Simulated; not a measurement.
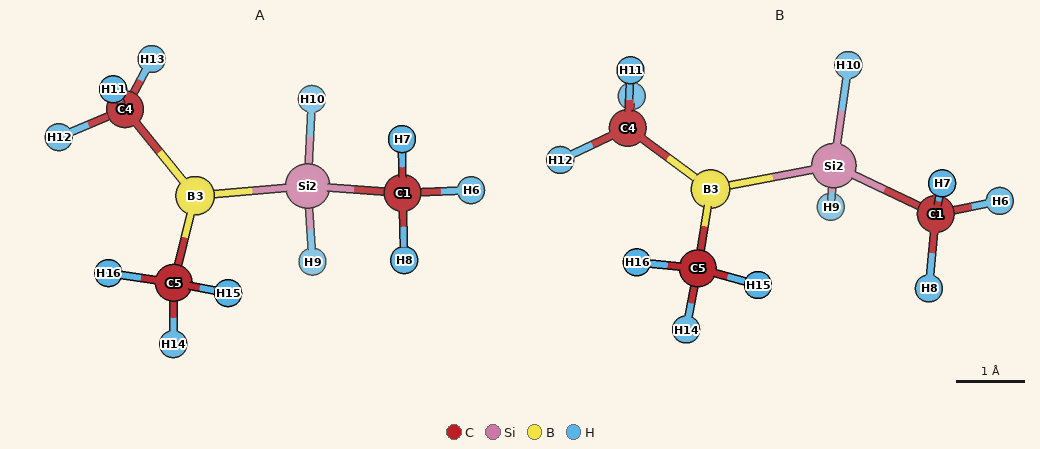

Two geometries of C3H11BSi, drawn at one scale. One is the start of a relaxation, the other its converged end. Style: ball-and-stick. Shown at a tilt.

Method: RKS PBE/def2-SVP. Settings: no spin polarisation; force threshold 0.015 eV/Å; at most 40 steps.

Which one is relaxed?

Answer. Structure B is the relaxed one. The run was meant to prepare an end point of a later path (torsion) calculation, from a guessed geometry; whether the relaxed structure still is that end point isn't judged here. The largest move after the best rigid fit is that of H13, 1.09 Å. By element the largest moves are H 1.09 Å, C 0.47 Å, Si 0.37 Å, B 0.12 Å. Among the contacts that change: C4–H13 1.000 → 1.109 Å, C1–Si2 1.809 → 1.903 Å, Si2–B3 1.954 → 2.044 Å, B3–C4 1.644 → 1.572 Å. Bond angles that change, for instance: B3–C5–H14 112.7° → 103.9°, B3–C4–H12 106.3° → 114.7°, H11–C4–H13 112.9° → 105.4°. Among other motions, groups turn about Si2–B3 by about 40°, B3–C4 by about 30°, B3–C5 by about 25°. The energy falls by 62.1 kJ/mol in 22 accepted moves (24 points after the start). Largest force component: 5.9 eV/Å at the start, 0.0092 eV/Å at the end. The line search rejected the trial steps at points 12, 20 of the run, counted from 0. The forces were under the threshold at step 21 (counted from 0), but the run went on from there.

Run time: the PBE/def2-SVP relaxation behind this (16 atoms in its input) needed 66 s on 2 threads of Arm Neoverse V2, with a peak memory of 0.17 GiB. The command was `dft run input.yaml --threads 2 --pin off --max-ram 3072MiB --backend cpu --events-out ev --progress --plain --runs-dir out`. The host was shared with other jobs. The program was a development build.
